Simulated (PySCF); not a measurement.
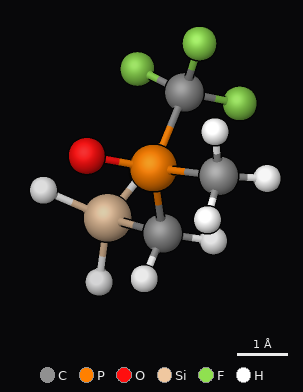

C₃H₈F₃OPSi, before the relaxation. The picture is a ball-and-stick view, seen from a free direction.

The start comes from GFN2-xTB. Its atoms were then displaced at random by about 0.01 Å.

Method: PySCF 2.14.0, density-fitted response routines, PBE0-D3(BJ)/def2-SVP geometry optimisation, gas phase.

```xyz
17

C     2.1025   -1.0362    0.1033
P     0.5500   -0.2374    0.7356
O     0.4353   -0.1736    2.1854
C    -0.8426   -0.8926   -0.1500
Si   -2.4377    0.1505    0.2147
C     0.7393    1.5096    0.0219
F     1.9761    1.9799    0.2858
F     0.5971    1.5716   -1.3123
F    -0.1412    2.3569    0.5807
H     2.1611   -0.9301   -0.9715
H     2.0579   -2.0627    0.4009
H     2.9380   -0.5257    0.5868
H    -0.6911   -0.9402   -1.2216
H    -1.0202   -1.9056    0.2429
H    -2.4663    0.5304    1.6303
H    -2.4192    1.3275   -0.6627
H    -3.5554   -0.7106   -0.1140
```

### Where does the relaxation end?

The atom that moves furthest after the best rigid fit is H16 (1.37 Å). By element the largest moves are H 1.37 Å, F 0.84 Å, O 0.44 Å, C 0.40 Å, Si 0.38 Å, P 0.22 Å. Some distances before and after: C1–P2 1.857 → 1.806 Å, Si5–H17 1.449 → 1.495 Å, P2–O3 1.456 → 1.493 Å, C4–Si5 1.940 → 1.905 Å. Bond angles that change, for instance: P2–C6–F8 113.9° → 110.7°, O3–P2–C6 110.0° → 113.1°, P2–C4–H13 113.6° → 110.6°. Among other motions, groups turn about C4–Si5 by about 30°, P2–C4 by about 30°. The energy falls by 22.1 kJ/mol in 19 geometry steps. The run took 3.7 min on 1 thread of Intel(R) Xeon(R) 6975P-C (shared host).

Final geometry:

```xyz
17

C     1.9963   -1.0378    0.2928
P     0.5460   -0.0261    0.6589
O     0.2822    0.2340    2.1052
C    -0.8714   -0.6770   -0.2548
Si   -2.5087   -0.0769    0.5114
C     0.9543    1.5397   -0.3143
F     2.0666    2.1042    0.1529
F     1.1564    1.2535   -1.6120
F    -0.0310    2.4300   -0.2476
H     2.1491   -1.1461   -0.7901
H     1.8544   -2.0257    0.7540
H     2.8746   -0.5591    0.7489
H    -0.7998   -0.4106   -1.3214
H    -0.8484   -1.7774   -0.1867
H    -2.7453   -0.7732    1.8047
H    -2.4921    1.3988    0.6997
H    -3.5993   -0.4385   -0.4453
```

After the run, drawn alike:

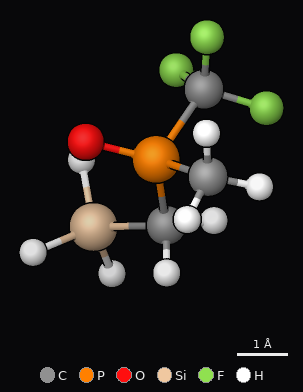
